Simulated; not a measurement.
```xyz
11

Si    0.5655    0.3902    0.3582
S    -0.0802   -1.1371   -1.8661
N     0.1808    1.8750   -0.0975
H     0.8161   -0.4433   -2.5852
H     1.9234   -0.2387    0.3810
C    -0.6256   -0.5463    1.4283
H    -1.0249   -0.1985   -2.0477
H     0.8492    2.4775   -0.5568
H    -0.5281   -1.6263    1.3001
H    -0.4262   -0.3116    2.4779
H    -1.6500   -0.2408    1.2076
```

The product side of a reaction path; geometry: PBE0-D4/def2-TZVP.

Method: RKS PBE0-D4/def2-TZVPP.

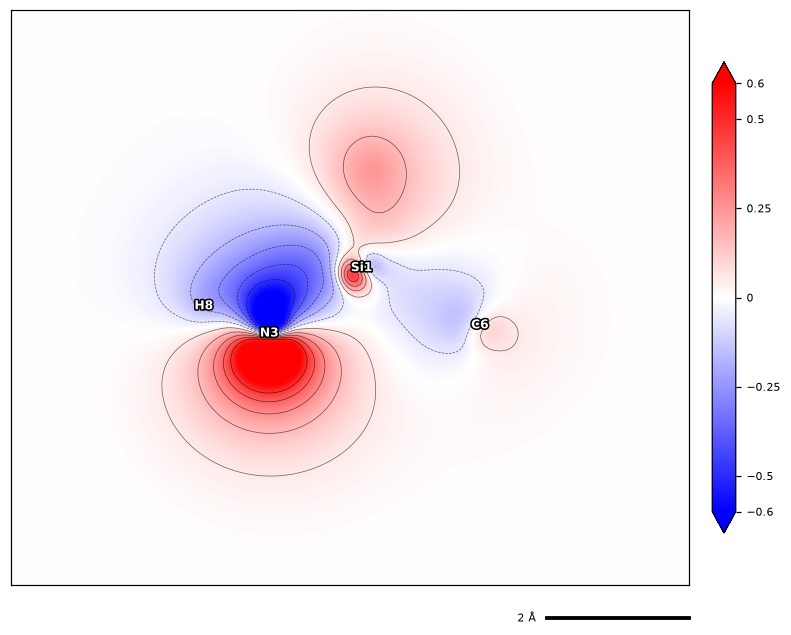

CH$_{5}$NSi···H$_{2}$S. The HOMO−1 on the plane of atoms N3, Si1 and C6 (values in Å⁻³ᐟ²; the overall sign is arbitrary).

### Where does this orbital lie, and at what energy?

Its weight (Hirshfeld) is mainly on N3 (about 70 %), Si1 (about 15 %) and H5 (about 5 %); largely a lone pair of N3. Its energy is −6.67 eV.

Cost: a run of the PBE0-D4/def2-TZVPP calculation behind this (11 atoms in its input) took 2.1 s of wall time on 4 threads of Arm Neoverse V2. The host was shared, and the program was a development build.
